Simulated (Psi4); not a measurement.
**Energy and gradient calculation, with input and output: CCl2F**

System: CCl2F, multiplicity 2, SMILES F[C](Cl)Cl.
Method: r2SCAN/def2-TZVP, UKS (Psi4 1.11).

The geometry comes from this level: PBE0-D4/def2-TZVP.

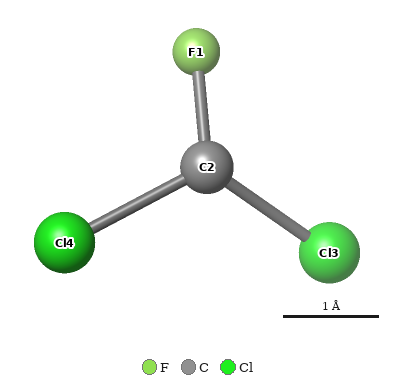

Fig. 1: The structure as given in the input (ball-and-stick view, seen at a tilt; atoms are numbered from 1 in the order of the input). Bond lengths as drawn: C–Cl 1.71 Å and C–F 1.32 Å.

**Summary**

- outcome: converged
- total energy: −1058.249290 hartree
- basis functions: 136
- largest force: 0.425 eV/Å
- ⟨S²⟩: 0.755
- dipole moment: 0.34 D
- hardware: 1 thread of AMD EPYC (Zen 3), 64 GiB of memory available, shared host
- wall time: 26 s
- peak memory: 0.92 GiB

**Input (job.py)**
```python
import psi4

psi4.set_memory('1600 MB')
psi4.set_num_threads(1)
psi4.set_output_file('output.dat', False)

m = psi4.geometry("""
0 2
F      1.205900    -0.078500     0.647400
C     -0.037200     0.107600     0.242900
Cl    -0.933800    -1.339900     0.108000
Cl    -0.179400     1.250500    -1.018500
symmetry c1
""")

psi4.set_options({
    'basis': 'def2-TZVP',
    'reference': 'uks',
    'scf_type': 'df',
    'guess': 'sadno',
})

energy_value = psi4.gradient('r2scan', molecule=m)
print('gradient / Eh bohr^-1')
print(energy_value.np.round(6))
```

Command:
```bash
python job.py
```

**What the program printed**
```
Psi4 1.11 release

gradient() will perform analytic gradient computation.

   => Loading Basis Set <=

    Name: DEF2-TZVP
    Role: ORBITAL
    Keyword: BASIS

         ---------------------------------------------------------
                                   SCF
                              UKS Reference
                        1 Threads,   1525 MiB Core
         ---------------------------------------------------------

  ==> Geometry <==

    Molecular point group: c1
    Full point group: C1

    Geometry (in Angstrom), charge = 0, multiplicity = 2:

       Center              X                  Y                   Z               Mass
    ------------   -----------------  -----------------  -----------------  -----------------
         F            1.369008650333    -0.045544597552     0.812105915475    18.998403162730
         C            0.125908650333     0.140555402448     0.407605915475    12.000000000000
         CL          -0.770691349667    -1.306944597552     0.272705915475    34.968852682000
         CL          -0.016291349667     1.283455402448    -0.853794084525    34.968852682000

  Running in c1 symmetry.

  Rotational constants: A =      0.25034  B =      0.11180  C =      0.07823 [cm^-1]
  Rotational constants: A =   7504.99422  B =   3351.74846  C =   2345.33837 [MHz]
  Nuclear repulsion =  200.857217584245518

  Charge       = 0
  Multiplicity = 2
  Electrons    = 49
  Nalpha       = 25
  Nbeta        = 24

  ==> Algorithm <==

  SCF Algorithm Type is DF.
  DIIS enabled.
  MOM disabled.
  Fractional occupation disabled.
  Guess Type is SADNO.
  Energy threshold   = 1.00e-08
  Density threshold  = 1.00e-08
  Integral threshold = 1.00e-12

  ==> Primary Basis <==

  Basis Set: DEF2-TZVP
    Blend: DEF2-TZVP
    Number of shells: 48
    Number of basis functions: 136
    Number of Cartesian functions: 156
    Spherical Harmonics?: true
    Max angular momentum: 3

  ==> DFT Potential <==

   => LibXC <=

    Version 7.1.2

   => Composite Functional: R2SCAN <=

    r2SCAN Meta-GGA XC Functional  (0.1021/acs.jpclett.0c02405)

    Deriv               =              1
    GGA                 =           TRUE
    Meta                =           TRUE

    Exchange Hybrid     =          FALSE
    MP2 Hybrid          =          FALSE

   => Exchange Functionals <=

    1.0000   XC_MGGA_X_R2SCAN

   => Correlation Functionals <=

    1.0000   XC_MGGA_C_R2SCAN

   => LibXC Density Thresholds  <==

    XC_MGGA_C_R2SCAN:  1.00E-15
    XC_MGGA_X_R2SCAN:  1.00E-11

   => Molecular Quadrature <=

    Radial Scheme          =       TREUTLER
    Pruning Scheme         =           NONE
    Nuclear Scheme         =       TREUTLER

    Blocking Scheme        =         OCTREE
    BS radius alpha        =              1
    Pruning alpha          =              1
    Radial Points          =             75
    Spherical Points       =            302
    Total Points           =          85116
    Total Blocks           =            687
    Max Points             =            256
    Max Functions          =            129
    Weights Tolerance      =       1.00E-15

   => Loading Basis Set <=

    Name: (DEF2-TZVP AUX)
    Role: JKFIT
    Keyword: DF_BASIS_SCF

  ==> Integral Setup <==

  DFHelper Memory: AOs need 0.059 GiB; user supplied 0.476 GiB.
  SCF_SUBTYPE=INCORE selected. In-core MEM_DF algorithm will be used.
  Using in-core AOs.

  ==> MemDFJK: Density-Fitted J/K Matrices <==

    J tasked:                   Yes
    K tasked:                    No
    wK tasked:                   No
    Memory [MiB]:               487
    Algorithm:                 Core
    Schwarz Cutoff:           1E-12
    Mask sparsity (%):       3.4926
    Fitting Condition:        1E-10

   => Auxiliary Basis Set <=

  Basis Set: (DEF2-TZVP AUX)
    Blend: DEF2-UNIVERSAL-JKFIT
    Number of shells: 126
    Number of basis functions: 408
    Number of Cartesian functions: 492
    Spherical Harmonics?: true
    Max angular momentum: 4

  Cached 100.0% of DFT collocation blocks in 0.641 [GiB].

  Minimum eigenvalue in the overlap matrix is 1.9960541316E-03.
  Reciprocal condition number of the overlap matrix is 3.7878623521E-04.
    Using symmetric orthogonalization.

  ==> Pre-Iterations <==

   -------------------------------------------------------
    Irrep   Nso     Nmo     Nalpha   Nbeta   Ndocc  Nsocc
   -------------------------------------------------------
     A        136     136      25      24      24       1
   -------------------------------------------------------
    Total     136     136      25      24      24       1
   -------------------------------------------------------

  ==> Iterations <==

                           Total Energy        Delta E     RMS |[F,P]|

   @DF-UKS iter   1: -1057.27633512853595   -1.05728e+03   1.39816e-02 ADIIS/DIIS
   @DF-UKS iter   2: -1055.88724224014572    1.38909e+00   1.77652e-02 ADIIS/DIIS
   @DF-UKS iter   3: -1058.06366768838529   -2.17643e+00   4.73831e-03 ADIIS/DIIS
   @DF-UKS iter   4: -1058.22916482436062   -1.65497e-01   1.69774e-03 ADIIS/DIIS
   @DF-UKS iter   5: -1058.24888321394633   -1.97184e-02   2.29874e-04 ADIIS/DIIS
   @DF-UKS iter   6: -1058.24918423599411   -3.01022e-04   1.22922e-04 ADIIS/DIIS
   @DF-UKS iter   7: -1058.24928311044505   -9.88745e-05   2.83359e-05 DIIS
   @DF-UKS iter   8: -1058.24928828568113   -5.17524e-06   1.21679e-05 DIIS
   @DF-UKS iter   9: -1058.24928955471000   -1.26903e-06   2.07388e-06 DIIS
   @DF-UKS iter  10: -1058.24928959646422   -4.17542e-08   1.09234e-06 DIIS
   @DF-UKS iter  11: -1058.24928960910233   -1.26381e-08   1.50478e-07 DIIS
   @DF-UKS iter  12: -1058.24928960949819   -3.95858e-10   6.57105e-08 DIIS
   @DF-UKS iter  13: -1058.24928960954526   -4.70664e-11   3.10273e-08 DIIS
   @DF-UKS iter  14: -1058.24928960955503   -9.77707e-12   6.24457e-09 DIIS
  Energy and wave function converged.

  ==> Post-Iterations <==

   Electrons on quadrature grid:
      Nalpha   =   25.0000014918 ; deviation = 1.492e-06
      Nbeta    =   24.0000016050 ; deviation = 1.605e-06
      Ntotal   =   49.0000030967 ; deviation = 3.097e-06

   @Spin Contamination Metric:   5.014548415E-03
   @S^2 Expected:                7.500000000E-01
   @S^2 Observed:                7.550145484E-01
   @S   Expected:                5.000000000E-01
   @S   Observed:                5.000000000E-01

    Orbital Energies [Eh]
    ---------------------

    Alpha Occupied:

       1A   -101.228482     2A   -101.228472     3A    -24.548042
       4A    -10.239325     5A     -9.404032     6A     -9.404021
       7A     -7.148377     8A     -7.148366     9A     -7.139695
      10A     -7.139684    11A     -7.138414    12A     -7.138403
      13A     -1.246159    14A     -0.893845    15A     -0.830195
      16A     -0.632977    17A     -0.521144    18A     -0.507445
      19A     -0.494496    20A     -0.396096    21A     -0.373346
      22A     -0.344893    23A     -0.327417    24A     -0.309757
      25A     -0.213125

    Alpha Virtual:

      26A     -0.043702    27A      0.026569    28A      0.063180
      29A      0.118920    30A      0.177270    31A      0.214568
      32A      0.247979    33A      0.291270    34A      0.291996
      35A      0.302764    36A      0.320880    37A      0.329974
      38A      0.354328    39A      0.356528    40A      0.362284
      41A      0.383454    42A      0.386761    43A      0.436093
      44A      0.448592    45A      0.470801    46A      0.567081
      47A      0.598386    48A      0.607229    49A      0.639848
      50A      0.697880    51A      0.745252    52A      0.839976
      53A      0.923187    54A      0.931412    55A      0.965613
      56A      0.999975    57A      1.012550    58A      1.055767
      59A      1.159386    60A      1.321690    61A      1.493780
      62A      1.681857    63A      1.687084    64A      1.701672
      65A      1.728081    66A      1.735192    67A      1.745233
      68A      1.764987    69A      1.773537    70A      1.779334
      71A      1.808016    72A      1.820272    73A      1.852078
      74A      1.920696    75A      1.951183    76A      1.970805
      77A      1.986109    78A      2.059949    79A      2.063849
      80A      2.066131    81A      2.066768    82A      2.121323
      83A      2.151032    84A      2.196718    85A      2.217304
      86A      2.219172    87A      2.229456    88A      2.233174
      89A      2.266878    90A      2.270510    91A      2.343490
      92A      2.344002    93A      2.402211    94A      2.494313
      95A      2.684652    96A      2.851498    97A      2.894343
      98A      2.916667    99A      3.049271   100A      3.108483
     101A      3.109579   102A      3.187018   103A      3.356063
     104A      3.385165   105A      3.479376   106A      3.521326
     107A      3.581284   108A      3.673805   109A      3.777485
     110A      3.845528   111A      3.911260   112A      4.046140
     113A      4.130447   114A      5.125418   115A      6.909192
     116A      6.909800   117A      7.025986   118A      7.029713
     119A      7.291337   120A      7.352203   121A      7.391247
     122A      8.351412   123A      8.360320   124A      8.815139
     125A      8.870531   126A      9.030239   127A     10.729738
     128A     10.737621   129A     10.753927   130A     10.791712
     131A     11.230098   132A     11.302547   133A     21.901777
     134A     25.260655   135A     25.331351   136A     57.057072

    Beta Occupied:

       1A   -101.227445     2A   -101.227435     3A    -24.544229
       4A    -10.222930     5A     -9.403465     6A     -9.403455
       7A     -7.147449     8A     -7.147438     9A     -7.137906
      10A     -7.137896    11A     -7.137734    12A     -7.137723
      13A     -1.239346    14A     -0.884204    15A     -0.825540
      16A     -0.616532    17A     -0.511205    18A     -0.500978
      19A     -0.461393    20A     -0.390750    21A     -0.357173
      22A     -0.342279    23A     -0.320818    24A     -0.307148

    Beta Virtual:

      25A     -0.105443    26A     -0.026844    27A      0.045170
      28A      0.080083    29A      0.126864    30A      0.180862
      31A      0.238041    32A      0.253687    33A      0.298700
      34A      0.308487    35A      0.312665    36A      0.327652
      37A      0.339177    38A      0.360451    39A      0.366095
      40A      0.368186    41A      0.395171    42A      0.395929
      43A      0.442251    44A      0.455304    45A      0.485106
      46A      0.576371    47A      0.608854    48A      0.611480
      49A      0.655315    50A      0.708101    51A      0.751021
      52A      0.871335    53A      0.930757    54A      0.962344
      55A      0.989266    56A      1.008500    57A      1.022246
      58A      1.071730    59A      1.174126    60A      1.415224
      61A      1.516510    62A      1.694389    63A      1.695153
      64A      1.711221    65A      1.735454    66A      1.743992
      67A      1.754252    68A      1.772195    69A      1.779310
      70A      1.786678    71A      1.818841    72A      1.828446
      73A      1.859368    74A      1.931517    75A      1.959424
      76A      1.995186    77A      1.998626    78A      2.069065
      79A      2.072686    80A      2.074112    81A      2.077874
      82A      2.124074    83A      2.154311    84A      2.210469
      85A      2.230514    86A      2.232104    87A      2.240962
      88A      2.250979    89A      2.283211    90A      2.285371
      91A      2.373561    92A      2.375143    93A      2.429236
      94A      2.510230    95A      2.714377    96A      2.882574
      97A      2.924467    98A      2.928267    99A      3.096088
     100A      3.167481   101A      3.172770   102A      3.217326
     103A      3.389962   104A      3.457562   105A      3.517945
     106A      3.558259   107A      3.613061   108A      3.705729
     109A      3.823663   110A      3.857613   111A      3.933723
     112A      4.071921   113A      4.159499   114A      5.147645
     115A      6.923010   116A      6.923739   117A      7.038258
     118A      7.043088   119A      7.310039   120A      7.359573
     121A      7.401777   122A      8.368283   123A      8.377119
     124A      8.835947   125A      8.875766   126A      9.040415
     127A     10.732289   128A     10.740874   129A     10.756390
     130A     10.793582   131A     11.232849   132A     11.305465
     133A     21.901993   134A     25.262223   135A     25.332835
     136A     57.058307

    Final Occupation by Irrep:
              A
    DOCC [    24 ]
    SOCC [     1 ]
    NA   [    25 ]
    NB   [    24 ]

  @DF-UKS Final Energy: -1058.24928960955503

   => Energetics <=

    Nuclear Repulsion Energy =            200.8572175842455181
    One-Electron Energy =               -1860.6179329820561179
    Two-Electron Energy =                 673.7869930388858393
    DFT Exchange-Correlation Energy =     -72.2755672506303313
    Empirical Dispersion Energy =           0.0000000000000000
    VV10 Nonlocal Energy =                  0.0000000000000000
    Total Energy =                      -1058.2492896095550350

  UHF NO Occupations:
  HONO-2 :   23  A 1.9994487
  HONO-1 :   24  A 1.9986485
  HONO-0 :   25  A 1.0000000
  LUNO+0 :   26  A 0.0013515
  LUNO+1 :   27  A 0.0005513
  LUNO+2 :   28  A 0.0002326
  LUNO+3 :   29  A 0.0001142

Computation Completed

Properties will be evaluated at   0.000000,   0.000000,   0.000000 [a0]

Properties computed using the SCF density matrix

 Multipole Moments:

 ------------------------------------------------------------------------------------
     Multipole            Electronic (a.u.)      Nuclear  (a.u.)        Total (a.u.)
 ------------------------------------------------------------------------------------

 L = 1.  Multiply by 2.5417464519 to convert [e a0] to [Debye]
 Dipole X            :          0.4667822           -0.5710301           -0.1042479
 Dipole Y            :         -0.0716338            0.0644675           -0.0071663
 Dipole Z            :          0.1481701           -0.2341562           -0.0859861
 Magnitude           :                                                    0.1353240

 ------------------------------------------------------------------------------------

	total time  =         22 seconds =       0.37 minutes

         ------------------------------------------------------------
                                   SCF GRAD
         ------------------------------------------------------------

  ==> Geometry <==

    Molecular point group: c1
    Full point group: C1

    Geometry (in Angstrom), charge = 0, multiplicity = 2:

       Center              X                  Y                   Z               Mass
    ------------   -----------------  -----------------  -----------------  -----------------
         F            1.369008650333    -0.045544597552     0.812105915475    18.998403162730
         C            0.125908650333     0.140555402448     0.407605915475    12.000000000000
         CL          -0.770691349667    -1.306944597552     0.272705915475    34.968852682000
         CL          -0.016291349667     1.283455402448    -0.853794084525    34.968852682000

  Nuclear repulsion =  200.857217584245518

  ==> Basis Set <==

  Basis Set: DEF2-TZVP
    Blend: DEF2-TZVP
    Number of shells: 48
    Number of basis functions: 136
    Number of Cartesian functions: 156
    Spherical Harmonics?: true
    Max angular momentum: 3

  ==> DFJKGrad: Density-Fitted SCF Gradients <==

    Gradient:                    1
    J tasked:                  Yes
    K tasked:                   No
    wK tasked:                  No
    Integrals threads:           1
    Memory [MiB]:             1144
    Schwarz Cutoff:          1E-12
    Fitting Condition:       1E-10

   => Auxiliary Basis Set <=

  Basis Set: (DEF2-TZVP AUX)
    Blend: DEF2-UNIVERSAL-JKFIT
    Number of shells: 126
    Number of basis functions: 408
    Number of Cartesian functions: 492
    Spherical Harmonics?: true
    Max angular momentum: 4

  ==> DFT Potential <==

   => LibXC <=

    Version 7.1.2

   => Composite Functional: R2SCAN <=

    r2SCAN Meta-GGA XC Functional  (0.1021/acs.jpclett.0c02405)

    Deriv               =              1
    GGA                 =           TRUE
    Meta                =           TRUE

    Exchange Hybrid     =          FALSE
    MP2 Hybrid          =          FALSE

   => Exchange Functionals <=

    1.0000   XC_MGGA_X_R2SCAN

   => Correlation Functionals <=

    1.0000   XC_MGGA_C_R2SCAN

   => LibXC Density Thresholds  <==

    XC_MGGA_C_R2SCAN:  1.00E-15
    XC_MGGA_X_R2SCAN:  1.00E-11

   => Molecular Quadrature <=

    Radial Scheme          =       TREUTLER
    Pruning Scheme         =           NONE
    Nuclear Scheme         =       TREUTLER

    Blocking Scheme        =         OCTREE
    BS radius alpha        =              1
    Pruning alpha          =              1
    Radial Points          =             75
    Spherical Points       =            302
    Total Points           =          85116
    Total Blocks           =            687
    Max Points             =            256
    Max Functions          =            129
    Weights Tolerance      =       1.00E-15

  -Total Gradient:
     Atom            X                  Y                   Z
    ------   -----------------  -----------------  -----------------
       1       -0.007839632977     0.001285612321    -0.002297278707
       2        0.004696280299    -0.002782358417    -0.003195996895
       3        0.003364370615     0.005874291424     0.000567056983
       4        0.000342487177    -0.004483316135     0.005060676200

	total time  =          3 seconds =       0.05 minutes
```

**Standard output**
```
gradient / Eh bohr^-1
[[-0.00784   0.001286 -0.002297]
 [ 0.004696 -0.002782 -0.003196]
 [ 0.003364  0.005874  0.000567]
 [ 0.000342 -0.004483  0.005061]]
```
